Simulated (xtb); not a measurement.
# Geometry relaxation, with input and output: GeBrCl2 (part 1 of 2)

- system: GeBrCl2, multiplicity 2
- method: GFN0-xTB (xtb 6.7.1 later snapshot)

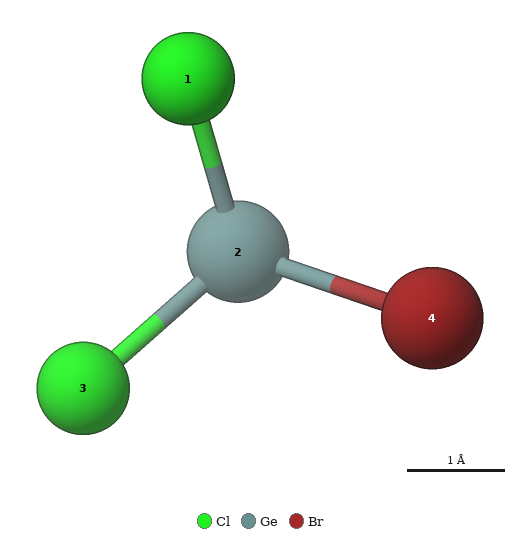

*The starting structure (ball-and-stick view, seen on its broad side; atoms are numbered from 1 in the order of the input). Sticks mark near contacts.*

Bond lengths as drawn: Br–Ge 2.37 Å and Cl–Ge 2.08 to 2.22 Å.

The input (start.xyz)
```
4

Cl    -0.420530     0.229320     1.932350
Ge    -0.445440    -0.456290    -0.032430
Cl     1.611330    -1.203250    -0.395600
Br    -0.773920     1.480940    -1.365930
```

Hardware: 1 thread of Arm Neoverse V2, 24 GiB of memory available, shared host.

Command:
```bash
xtb -o normal -u 1 --gfn 0 -- start.xyz > out.txt
```

What the program printed
```
* xtb version 6.7.1
   ID    Z sym.   atoms
    1   17 Cl     1, 3
    2   32 Ge     2
    3   35 Br     4

           -------------------------------------------------
          |                Calculation Setup                |
           -------------------------------------------------

          program call               : xtb -o normal -u 1 --gfn 0 -- start.xyz
          coordinate file            : start.xyz
          omp threads                :                     1

           -------------------------------------------------
          |                 G F N 0 - x T B                 |
           -------------------------------------------------

      * Hamiltonian:
        H0-scaling (s, p, d)           2.000000    2.486800    2.270000
        zeta-weighting                 1.000000
      * Dispersion:
        s8                             2.850000
        a1                             0.800000
        a2                             4.600000
        s9                             0.000000
      * Repulsion:
        kExp                           1.500000
        rExp                           1.000000
      * Coulomb:
        alpha                          0.000000
        third order                    atomic
        anisotropic                    false
      * Polar bond correction:
        rad-shift                      0.053700
        strength                      -0.012900
        en-exp                         3.484700
        en-scale                       0.509700

          ...................................................
          :                      SETUP                      :
          :.................................................:
          :  # basis functions                  40          :
          :  # atomic orbitals                  36          :
          :  # shells                           12          :
          :  # electrons                        25          :
          :  electronic temp.          300.0000000     K    :
          :  accuracy                    1.0000000          :
          :  -> integral cutoff          0.2500000E+02      :
          :  -> integral neglect         0.1000000E-07      :
          ...................................................
  Checking positiv definite overlap ...  done.

         #    Occupation            Energy/Eh            Energy/eV
      -------------------------------------------------------------
         1        2.0000           -0.9707843             -26.4164
       ...           ...                  ...                  ...
         7        2.0000           -0.4700503             -12.7907
         8        2.0000           -0.4575367             -12.4502
         9        2.0000           -0.4490565             -12.2195
        10        2.0000           -0.4467767             -12.1574
        11        2.0000           -0.4285112             -11.6604
        12        2.0000           -0.4259467             -11.5906
        13        1.0000           -0.3667428              -9.9796 (HOMO)
        14                         -0.1918331              -5.2200 (LUMO)
        15                         -0.1826090              -4.9690
        16                         -0.1574238              -4.2837
        17                         -0.0664037              -1.8069
        18                         -0.0662767              -1.8035
       ...                                ...                  ...
        36                          1.0452475              28.4426
      -------------------------------------------------------------
                  HL-Gap            0.1749097 Eh            4.7595 eV
             Fermi-level            0.0000000 Eh            0.0000 eV

 EHT (total)                   0 d,  0 h,  0 min,  0.002 sec
 EHT setup                      ...        0 min,  0.000 sec (  2.287%)
 Coordination number            ...        0 min,  0.000 sec (  0.586%)
 EEQ model density              ...        0 min,  0.000 sec (  0.582%)
 D4 Dispersion                  ...        0 min,  0.000 sec (  3.466%)
 Integral evaluation            ...        0 min,  0.000 sec ( 26.915%)
 Cholesky factorization         ...        0 min,  0.000 sec (  2.407%)
 Zeroth order Hamiltonian       ...        0 min,  0.000 sec ( 16.917%)
 Gradient calculation           ...        0 min,  0.001 sec ( 42.012%)

         :::::::::::::::::::::::::::::::::::::::::::::::::::::
         ::                     SUMMARY                     ::
         :::::::::::::::::::::::::::::::::::::::::::::::::::::
         :: total energy             -14.302861311054 Eh    ::
         :: gradient norm              0.029219673913 Eh/a0 ::
         :: HOMO-LUMO gap              4.759534903038 eV    ::
         ::.................................................::
         :: H0 energy                -14.184864286684 Eh    ::
         :: repulsion energy           0.010993811458 Eh    ::
         :: electrostat energy        -0.127579402344 Eh    ::
         :: -> Gsolv                   0.000000000000 Eh    ::
         ::    -> Gsasa                0.000000000000 Eh    ::
         ::    -> Gshift               0.000000000000 Eh    ::
         :: dispersion energy         -0.001411433483 Eh    ::
         :: short-range corr.          0.000000000000 Eh    ::
         :: add. restraining           0.000000000000 Eh    ::
         :: total charge               0.000000000000 e     ::
         :::::::::::::::::::::::::::::::::::::::::::::::::::::

      -----------------------------------------------------------
     |                   =====================                   |
     |                        A N C O P T                        |
     |                   =====================                   |
     |               Approximate Normal Coordinate               |
     |                Rational Function Optimizer                |
      -----------------------------------------------------------

          ...................................................
          :                      SETUP                      :
          :.................................................:
          :   optimization level            normal          :
          :   max. optcycles                   200          :
          :   ANC micro-cycles                  20          :
          :   degrees of freedom                 6          :
          :.................................................:
          :   RF solver                   davidson          :
          :   write xtbopt.log                true          :
          :   linear?                        false          :
          :   energy convergence         0.5000000E-05 Eh   :
          :   grad. convergence          0.1000000E-02 Eh/α :
          :   maximum RF displ.          1.0000000          :
          :   Hlow (freq-cutoff)         0.1000000E-01      :
          :   Hmax (freq-cutoff)         5.0000000          :
          :   S6 in model hess.         20.0000000          :
          ...................................................

generating ANC from exact Hessian ...
Using Lindh-Hessian (1995)
 Shifting diagonal of input Hessian by    8.9418092339357685E-003
 Lowest  eigenvalues of input Hessian
    0.000000    0.000000    0.000000    0.000000    0.000000    0.000000
    0.010000    0.010302    0.010785    0.078069    0.159401    0.284377
 Highest eigenvalues
    0.010000    0.010302    0.010785    0.078069    0.159401    0.284377

........................................................................
.............................. CYCLE    1 ..............................
........................................................................
     Diagonalization            ...        0 min,  0.000 sec
 * total energy  :   -14.3028613 Eh     change        0.0000000E+00 Eh
   gradient norm :     0.0292197 Eh/α   predicted     0.0000000E+00 (   0.00%)
   displ. norm   :     0.2430369 α      lambda       -0.3752463E-02
   maximum displ.:     0.1641228 α      in ANC's #1, #2, #3, ...

........................................................................
.............................. CYCLE    2 ..............................
........................................................................
     Diagonalization            ...        0 min,  0.000 sec
 * total energy  :   -14.3046452 Eh     change       -0.1783885E-02 Eh
   gradient norm :     0.0093129 Eh/α   predicted    -0.1987054E-02 (  11.39%)
   displ. norm   :     0.2093477 α      lambda       -0.1198330E-02
   maximum displ.:     0.1559568 α      in ANC's #3, #2, #6, ...

........................................................................
.............................. CYCLE    3 ..............................
........................................................................
     Diagonalization            ...        0 min,  0.000 sec
 * total energy  :   -14.3047357 Eh     change       -0.9054261E-04 Eh
   gradient norm :     0.0052591 Eh/α   predicted    -0.6254232E-03 ( 590.75%)
   displ. norm   :     0.1650454 α      lambda       -0.7353816E-03
   maximum displ.:     0.1063660 α      in ANC's #1, #3, #2, ...

........................................................................
.............................. CYCLE    4 ..............................
........................................................................
     Diagonalization            ...        0 min,  0.000 sec
 * total energy  :   -14.3050460 Eh     change       -0.3102179E-03 Eh
   gradient norm :     0.0021226 Eh/α   predicted    -0.3777082E-03 (  21.76%)
   displ. norm   :     0.0498759 α      lambda       -0.7936271E-04
   maximum displ.:     0.0429881 α      in ANC's #1, #4, #6, ...

........................................................................
.............................. CYCLE    5 ..............................
........................................................................
     Diagonalization            ...        0 min,  0.000 sec
 * total energy  :   -14.3050719 Eh     change       -0.2595165E-04 Eh
   gradient norm :     0.0009722 Eh/α   predicted    -0.3977875E-04 (  53.28%)
   displ. norm   :     0.0164393 α      lambda       -0.8825371E-05
   maximum displ.:     0.0104484 α      in ANC's #4, #2, #1, ...

........................................................................
.............................. CYCLE    6 ..............................
........................................................................
     Diagonalization            ...        0 min,  0.000 sec
 * total energy  :   -14.3050752 Eh     change       -0.3247370E-05 Eh
   gradient norm :     0.0005092 Eh/α   predicted    -0.4414379E-05 (  35.94%)
   displ. norm   :     0.0086820 α      lambda       -0.1798842E-05
   maximum displ.:     0.0071597 α      in ANC's #2, #4, #3, ...

   *** GEOMETRY OPTIMIZATION CONVERGED AFTER 6 ITERATIONS ***
```

The xtb run behind this (4 atoms in its input) needed 0.03 s of wall time on one thread of Arm Neoverse V2. The machine was shared with other jobs.
